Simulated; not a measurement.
# Energy cuts through the bands of the MXene Ti₃N₂Cl₂

The MXene sheet Ti₃N₂Cl₂, relaxed in the plane (a = 3.146 Å in the plane). On the left, the states along lines of the zone; on the right, cuts at fixed wave vector, each scaled to its own maximum. Computed with PBEsol (a plane-wave cutoff of 420 eV and 12 × 12 × 1 k-points). Zero is the Fermi level.

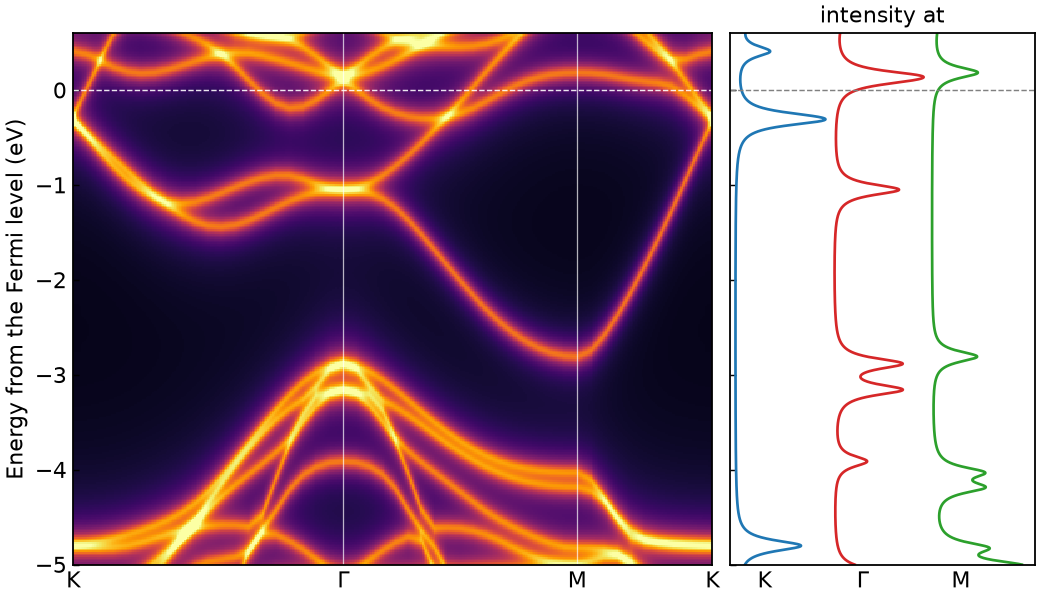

Bands cross the Fermi level on this path, so the sheet is a metal in this calculation. The curve at M has its uppermost filled peaks at −2.81, −4.03 and −4.18 eV.

For this picture levels are drawn 140 meV wide (full width at half height), and joined by number between the computed points, so a crossing can look like a narrow gap; bright means much weight. Intensities here are pure spectral weight; light polarisation and matrix elements would change them. Photoemission itself sees only the part below zero. The run ended without moments. A functional of this kind can miss a magnetic order and the gap that comes with it. Spin–orbit coupling is left out.

The run (SCF, states at listed k-points, fields at the nuclei and DOS, PBEsol, spin-polarised, Ti3N2Cl2, 7 atoms, k-mesh 12×12×1, cutoff 420 eV) took 7.8 s on 8 threads of Intel Xeon 6975P-C (Granite Rapids), shared host.
